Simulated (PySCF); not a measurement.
```yaml
atoms:
  - { symbol: C, position_ang: [-3.1345, -0.2395, 0.2492] }
  - { symbol: C, position_ang: [-1.9960, -0.3297, 1.2748] }
  - { symbol: C, position_ang: [-1.1354, 0.5527, 0.3536] }
  - { symbol: N, position_ang: [0.2399, 0.1893, 0.1610] }
  - { symbol: Si, position_ang: [1.0409, 0.4639, -1.3573] }
  - { symbol: C, position_ang: [2.8301, 0.2387, -0.7634] }
  - { symbol: C, position_ang: [2.8249, -0.6410, 0.4897] }
  - { symbol: Si, position_ang: [1.2598, -0.2600, 1.4936] }
  - { symbol: C, position_ang: [-2.1231, 0.2638, -0.7899] }
  - { symbol: H, position_ang: [-3.6459, -1.1702, 0.0136] }
  - { symbol: H, position_ang: [-3.8730, 0.5158, 0.5113] }
  - { symbol: H, position_ang: [-2.1900, 0.0536, 2.2741] }
  - { symbol: H, position_ang: [-1.5904, -1.3351, 1.3472] }
  - { symbol: H, position_ang: [-1.2023, 1.6051, 0.6614] }
  - { symbol: H, position_ang: [0.6443, -0.5308, -2.3654] }
  - { symbol: H, position_ang: [0.7685, 1.8135, -1.8673] }
  - { symbol: H, position_ang: [3.4747, -0.1839, -1.5336] }
  - { symbol: H, position_ang: [3.2500, 1.2141, -0.5144] }
  - { symbol: H, position_ang: [3.7367, -0.5011, 1.0697] }
  - { symbol: H, position_ang: [2.8110, -1.6895, 0.1900] }
  - { symbol: H, position_ang: [1.4296, 0.8495, 2.4451] }
  - { symbol: H, position_ang: [0.7463, -1.4338, 2.2082] }
  - { symbol: H, position_ang: [-1.7601, -0.5359, -1.4297] }
  - { symbol: H, position_ang: [-2.4178, 1.1105, -1.4055] }
```

Geometry: GFN2-xTB.

Method: PBE0/pcSseg-1, SCF density, gas phase, non-relativistic (PySCF 2.14.0).

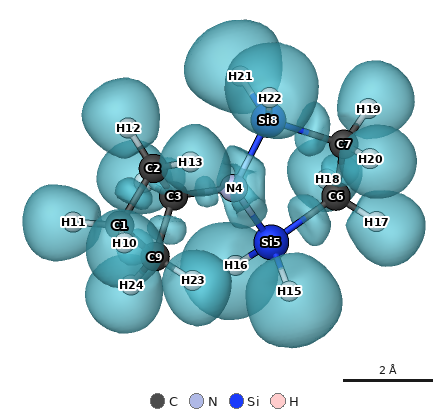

C6H15NSi2. Isosurface of the electron localisation function at 0.8 (cyan), seen at a tilt. Only the valence region is drawn (cores and ρ < 0.01 e/Å³ removed).

Question: Identify the bonds, lone pairs and shells in this picture.

Answer: The surface consists of five regions between bonded C–C atoms (shared pairs), one region between bonded C–N atoms (shared pairs), two regions between bonded C–Si atoms (shared pairs), 15 regions around hydrogen nuclei and one region on N in which the atom's valence shell and bonds are merged.

Values along some short contacts:
C–N (1.44 Å): the ELF peaks at about 0.90 between the atoms; localised, covalent bonding. C–C (1.53 Å): the ELF peaks at about 0.95 between the atoms (localised, covalent bonding).

Cost: the PBE0/pcSseg-1 NMR shielding run behind this (24 atoms in its input) took 78 s of wall time on one thread of Arm Neoverse V1, with a peak memory of 1.1 GiB. The host was shared with other jobs, which can slow a run.
